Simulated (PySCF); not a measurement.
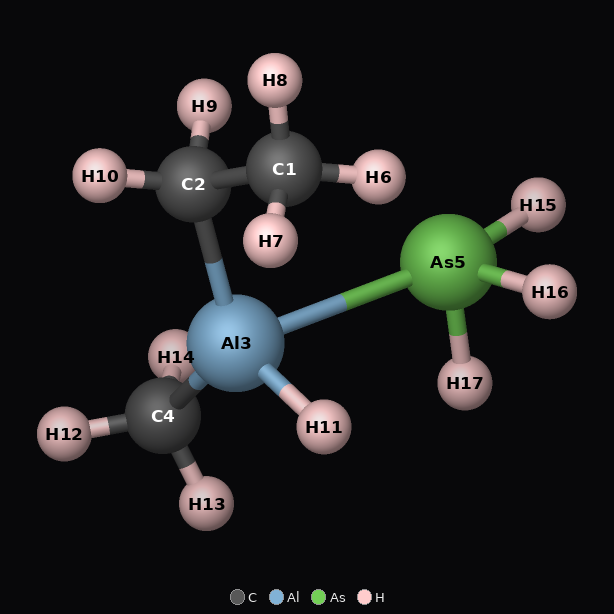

Computed geometry: GFN2-xTB optimisation. No frequency run is at hand to confirm it as a minimum. Electric field gradients from the ground-state density, B3LYP/pcJ-1 (pcSseg-1 on As) (PySCF 2.14.0), non-relativistic apart from any core potentials.

Give the largest field-gradient component, the quadrupole coupling constant and the asymmetry for 27Al at Al3 (Q = 146.6 mb), 75As at As5 (Q = 314 mb).

| atom | V_zz (a.u.) | e²qQ/h (MHz) | η |
| --- | --- | --- | --- |
| Al3 | 1.268 | 43.7 | 0.14 |
| As5 | −2.103 | −155.2 | 0.12 |

The geometry is semi-empirical. Around Al, As such bond lengths and angles can be off by a tenth of an ångström or more and by several degrees, and values that hang on the shape move with them.

Run time: the PySCF run behind this (17 atoms in its input) took 2.2 min of wall time on one thread of Intel Xeon at 2.7 GHz, with a peak memory of 1.2 GiB. The host was shared with other jobs, which can slow a run.
